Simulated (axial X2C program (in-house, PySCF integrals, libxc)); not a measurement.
**All-electron X2C curves of GeN**

What are the state, bond length, wavenumber and bond energy of GeN, and what does spin–orbit coupling change?

Computed with an in-house X2C program for linear molecules on PySCF integrals. Level: all-electron X2C, Ge dyall-cv3z, N dyall-av3z.

All values are calculated.

### 1 Input

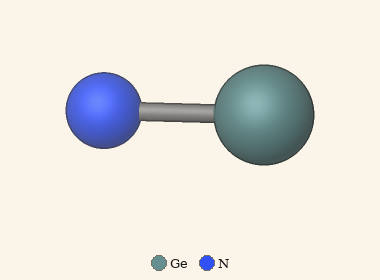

The two atoms at 1.710 Å (germanium teal, nitrogen blue).

Input file task.json:

```json
{
 "zs": [
  32,
  7
 ],
 "q": 0,
 "bas": [
  "dyall-cv3z",
  "dyall-av3z"
 ],
 "levels": [
  "PBE0",
  "HF",
  "B3LYP"
 ],
 "cc": true,
 "r0": 1.71,
 "thr": -1.0,
 "nmax": 90,
 "npts": 10,
 "nst": 2,
 "ntry": 6
}
```

Keys: zs atomic numbers; q charge; bas basis sets; levels methods (HF also brings MP2); cc coupled cluster on or off; r0 starting distance in Å; thr threshold in hartree for freezing inner shells (an s shell follows its p shell); nmax most natural virtual spinors; npts points asked for on the curve; nst determinants followed; ntry starts of the search.

On the command line:

```sh
$ python so2c.py task.json out
```

Spin-free means the one-electron spin-free X2C Hamiltonian; two-component (2c) means X2C with spin–orbit coupling and atomic mean-field two-electron Coulomb and Gaunt terms. Basis: Ge dyall-cv3z contracted to [9s9p7d4f1g], N dyall-av3z contracted to [7s7p3d2f]; Gaussian nuclei, density fitting. Masses: Ge 73.921 u, N 14.003 u.

Notation: σ, π±, δ± give the projection m of an orbital's angular momentum (0, ±1, ±2), α and β its spin, Λ and M_S the sums; ω is the projection of a spinor's total angular momentum and Ω the sum. Logs are in hartree.

The results follow Hamiltonian by Hamiltonian and level by level.

### 2 Which state to follow

Determinants are compared with PBE0 at 1.710 Å.

Spin-free determinants:

```
ΔE (eV)             state                                  open shells
   0.00  M_S = 1/2, Λ = 0                     beyond closed shells: σα
   0.02  M_S = 1/2, Λ = 1          beyond closed shells: π+α, π+β, π-α
   2.81  M_S = 3/2, Λ = 2  beyond closed shells: σα, 2 × π+α, π+β, π-α
   2.81  M_S = 3/2, Λ = 0  beyond closed shells: σα, π+α, π+β, 2 × π-α
   3.43  M_S = 1/2, Λ = 2  beyond closed shells: σα, π+α, 2 × π+β, π-α
   3.49  M_S = 1/2, Λ = 2  beyond closed shells: σα, 2 × π+α, π+β, π-β
```

Two-component determinants:

```tsv
ΔE (eV)	state	open shells
0.00	Ω = 3/2	excess of +ω over −ω: ω = 3/2
0.01	Ω = 1/2	excess of +ω over −ω: ω = 1/2
2.59	Ω = 1/2	excess of +ω over −ω: 2 × ω = -1/2, ω = 3/2
2.70	Ω = 5/2	excess of +ω over −ω: ω = -1/2, 2 × ω = 3/2
2.85	Ω = 7/2	excess of +ω over −ω: ω = 1/2, 2 × ω = 3/2
2.89	Ω = 3/2	excess of +ω over −ω: ω = 3/2
3.37	Ω = 5/2	excess of +ω over −ω: 2 × ω = 1/2, ω = 3/2
```

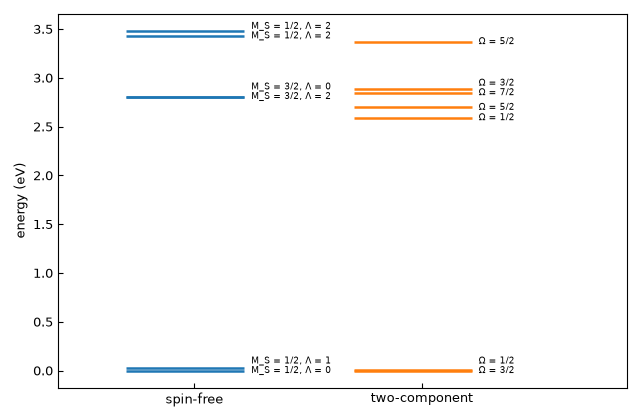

The determinants found, each set from its own lowest.

### 3 PBE0, spin-free

State followed: M_S = 1/2, Λ = 0 (beyond closed shells: σα). The scan is laid around 1.741 Å, a first estimate of the minimum, and this SCF restarts from the orbitals of the search.

Output at 1.741 Å:

```text
spin-free X2C-1e  PBE0
basis functions 165  fitting functions 905  grid points 5075
iter        total energy     max residual
   1      -2149.911785665     4.61e+00
   2      -2153.179663322     7.18e-02
   3      -2152.635091540     2.45e-01
   4      -2153.191089090     5.67e-02
   5      -2153.228910708     6.52e-03
   6      -2153.229630844     2.08e-03
   7      -2153.229691927     1.36e-03
   8      -2153.229712933     6.82e-04
   9      -2153.229724265     3.70e-04
  10      -2153.229737011     2.30e-04
  11      -2153.229741501     7.27e-05
  12      -2153.229741818     1.34e-05
  13      -2153.229741831     2.41e-06
  14      -2153.229741832     6.67e-07
converged
one-electron -3132.26562591  Coulomb 997.63822801  exact exchange -21.24203904  xc functional -65.44513847  nuclear repulsion 68.08483357
```

Along the bond, energies from the lowest point:

```csv
R (Å),E (eV),μ (D),HOMO (eV),LUMO (eV),iterations
1.515,0.5064,-2.69,-8.08,-4.42,15
1.584,0.1041,-2.89,-7.80,-4.46,15
1.637,0.0000,-3.04,-7.61,-4.48,16
1.689,0.0202,-3.17,-7.41,-4.48,15
1.741,0.1319,-3.29,-7.22,-4.48,14
1.802,0.3419,-3.37,-7.00,-4.47,15
1.863,0.6028,-3.36,-6.80,-4.47,17
1.941,0.9648,-3.24,-6.58,-4.47,18
2.037,1.3996,-3.01,-6.39,-4.48,16
2.176,1.9579,-2.63,-6.17,-4.48,16
```

Dipoles are positive if N is the positive end.

Outer orbitals at the reference distance:

```
symmetry  occupied  ε (eV)             atomic character
      σα       yes  -33.72                     98% Ge d
      σβ       yes  -33.58                     99% Ge d
     δ-β       yes  -33.57                    100% Ge d
     δ+β       yes  -33.57                    100% Ge d
     δ-α       yes  -33.53                    100% Ge d
     δ+α       yes  -33.53                    100% Ge d
     π-α       yes  -33.52                    100% Ge d
     π+α       yes  -33.52                    100% Ge d
     π-β       yes  -33.48                    100% Ge d
     π+β       yes  -33.48                    100% Ge d
      σα       yes  -21.82  68% N s, 11% Ge s, 10% Ge p
      σβ       yes  -20.12   63% N s, 16% Ge s, 9% Ge p
      σα       yes  -13.22   41% Ge s, 40% N p, 10% N s
      σβ       yes  -11.89   49% Ge s, 20% N p, 13% N s
      σα       yes   -9.05  46% N p, 31% Ge p, 16% Ge s
     π+α       yes   -8.05   76% N p, 18% Ge p, 3% Ge d
     π-α       yes   -8.05   76% N p, 18% Ge p, 3% Ge d
     π+β       yes   -7.22    63% N p, 31% Ge p, 2% N d
     π-β       yes   -7.22    63% N p, 31% Ge p, 2% N d
      σβ        no   -4.48    55% N p, 29% Ge p, 8% N s
     π+α        no   -2.04  62% Ge p, 17% N p, 10% Ge d
     π-α        no   -2.04  62% Ge p, 17% N p, 10% Ge d
     π+β        no   -1.78  50% Ge p, 27% N p, 12% Ge d
```

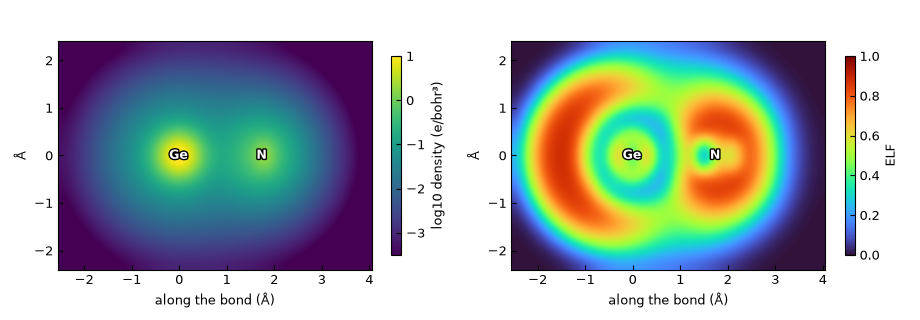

PBE0 fields in a plane through the axis, from a grid of 0.3 Å; Ge lies at z = 0 and N at z = 1.741 Å; the ELF is damped to zero where the density is low.

Re = 1.652 Å, ωe = 979 cm⁻¹, ωexe = 5.97 cm⁻¹, Be = 0.5244 cm⁻¹, De = 3.52 eV, μ = -3.08 D.

### 4 HF, spin-free

Output at 1.741 Å:

```text
spin-free X2C-1e  HF
basis functions 165  fitting functions 905  grid points 5075
iter        total energy     max residual
   1      -2151.510720486     2.57e-01
   2      -2151.541611831     1.12e-02
   3      -2151.545873934     9.85e-03
   4      -2151.547857173     9.15e-03
   5      -2151.550692171     8.77e-03
   6      -2151.554714536     8.78e-03
   7      -2151.557667645     7.37e-03
   8      -2151.564316564     2.45e-03
   9      -2151.563019406     5.24e-03
  10      -2151.564341057     2.32e-03
  11      -2151.564646345     1.91e-04
  12      -2151.564639102     4.38e-04
  13      -2151.564650283     6.03e-05
  14      -2151.564650316     3.59e-05
  15      -2151.564650398     4.70e-06
  16      -2151.564650398     6.11e-06
  17      -2151.564650400     8.19e-07
  18      -2151.564650400     2.46e-07
converged
one-electron -3132.55667434  Coulomb 998.11083470  exact exchange -85.20364433  xc functional 0.00000000  nuclear repulsion 68.08483357
```

Re = 1.755 Å, ωe = 543 cm⁻¹, ωexe = 15.1 cm⁻¹, Be = 0.465 cm⁻¹, De = 0.377 eV, μ = -1.46 D. ⟨S²⟩ = 1.76 against 0.75 for a pure state, so this determinant mixes spins.

### 5 B3LYP, spin-free

Output at 1.741 Å:

```text
spin-free X2C-1e  B3LYP
basis functions 165  fitting functions 905  grid points 5075
iter        total energy     max residual
   1      -2153.615468790     3.23e-02
   2      -2153.616719422     6.61e-03
   3      -2153.612594825     2.21e-02
   4      -2153.616956745     3.84e-03
   5      -2153.617087875     5.57e-04
   6      -2153.617095004     5.01e-04
   7      -2153.617100732     2.59e-04
   8      -2153.617109750     1.91e-04
   9      -2153.617111235     2.46e-05
  10      -2153.617111261     6.25e-06
  11      -2153.617111262     1.53e-06
converged
one-electron -3132.22147747  Coulomb 997.58663841  exact exchange -16.98935207  xc functional -70.07775370  nuclear repulsion 68.08483357
```

Re = 1.663 Å, ωe = 953 cm⁻¹, ωexe = 5.2 cm⁻¹, Be = 0.5179 cm⁻¹, De = 3.73 eV, μ = -3.14 D.

### 6 Correlated methods, spin-free

Correlated methods: 9 electrons correlated (frozen shells, counted by type: Ge 3 s, 2 p, 1 d; N 1 s), 235 virtual spinors in MP2, 90 natural virtuals in coupled cluster.

Output of the correlated part at 1.741 Å:

```text
correlated 9  virtual 235  natural virtual 90  E(MP2) -0.225615688  MP2 remainder -0.007103739
iter   CCSD correlation   residual
   1     -0.230819018   1.61e-01
   2     -0.244366544   9.51e-02
   3     -0.255789332   6.76e-02
   4     -0.262192243   4.06e-02
   5     -0.265786190   2.15e-02
   6     -0.266491742   1.06e-02
   7     -0.266830922   4.68e-03
   8     -0.266803560   1.86e-03
   9     -0.266805408   8.82e-04
  10     -0.266823579   4.21e-04
  11     -0.266817030   1.96e-04
  12     -0.266820434   9.29e-05
  13     -0.266816364   4.91e-05
  14     -0.266814342   2.20e-05
  15     -0.266812651   1.20e-05
  16     -0.266811868   5.23e-06
  17     -0.266811749   1.84e-06
  18     -0.266811698   9.31e-07
  19     -0.266811667   4.66e-07
  20     -0.266811681   1.92e-07
(T) -0.016546247  T1 0.1416  D1 0.2134  max T2 0.091
```

T1 in the output is the amplitude norm over the root of the electron number; divide by √2 for the Lee–Taylor value.

MP2: No constants are quoted: the reference is strongly spin-contaminated.

CCSD: Re = 1.666 Å, ωe = 960 cm⁻¹, ωexe = 5.89 cm⁻¹, Be = 0.516 cm⁻¹, De = 2.99 eV. T1 at Re = 0.090 (Lee–Taylor, the printed value over √2).

CCSD(T): Re = 1.666 Å, ωe = 967 cm⁻¹, ωexe = 5.9 cm⁻¹, Be = 0.5156 cm⁻¹, De = 3.33 eV. T1 at Re = 0.090 (Lee–Taylor, the printed value over √2).

### 7 A higher determinant, spin-free

State: M_S = 1/2, Λ = 1 (beyond closed shells: π+α, π+β, π-α).

Output at the reference distance:

```text
spin-free X2C-1e  PBE0
basis functions 165  fitting functions 905  grid points 5075
iter        total energy     max residual
   1      -2149.852343055     4.61e+00
   2      -2153.190491278     6.46e-02
   3      -2152.971414773     1.70e-01
   4      -2153.216485519     3.82e-02
   5      -2153.231890458     2.19e-03
   6      -2153.231999929     1.50e-03
   7      -2153.232028646     5.46e-04
   8      -2153.232035135     2.58e-04
   9      -2153.232040817     1.44e-04
  10      -2153.232041786     1.50e-05
  11      -2153.232041789     3.79e-06
  12      -2153.232041790     8.62e-07
converged
one-electron -3132.48048519  Coulomb 997.87988654  exact exchange -21.25458978  xc functional -65.46168693  nuclear repulsion 68.08483357
```

```csv
R (Å),E above the lowest PBE0 point (eV)
1.515,1.246
1.584,0.548
1.637,0.253
1.689,0.104
1.741,0.069
1.802,0.133
1.863,0.276
1.941,0.524
2.037,0.867
```

Re = 1.734 Å, ωe = 862 cm⁻¹, ωexe = 6.85 cm⁻¹, Be = 0.4763 cm⁻¹, μ = -2.94 D. Te = 0.07 eV.

### 8 The spin-free curves together

Energy (eV) of the followed determinant, spin-free, from each level's lowest point:

```csv
R (Å),PBE0,HF,MP2 (spin-contaminated),CCSD,CCSD(T),B3LYP
1.515,0.506,0.800,0.292,0.608,0.625,0.559
1.584,0.104,0.320,0.000,0.146,0.152,0.127
1.637,0.000,0.129,0.013,0.008,0.010,0.001
1.689,0.020,0.033,0.150,0.000,0.000,0.000
1.741,0.132,0.000,0.359,0.087,0.087,0.091
1.802,0.342,0.011,0.648,0.273,0.275,0.281
1.863,0.603,0.052,0.950,0.519,0.525,0.530
1.941,0.965,0.124,1.319,n/a,n/a,0.889
2.037,1.400,0.213,1.704,n/a,n/a,1.332
2.176,1.958,0.315,2.114,n/a,n/a,1.911
```

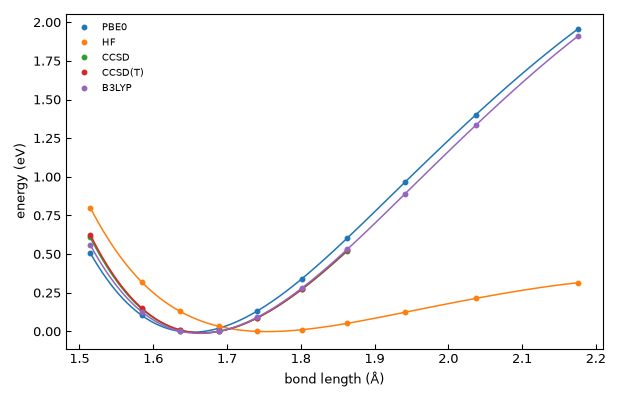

Curves of the followed state, spin-free, each from its own lowest point. Left out: MP2.

[end of part 1 of 2]

Run times: 13 timed runs behind this (inputs of 2 atoms) needed 2.5 to 42 s of wall time each (median 6.4 s), on one thread of Intel Xeon at 2.3 GHz. The hosts were shared, so the times are rough.
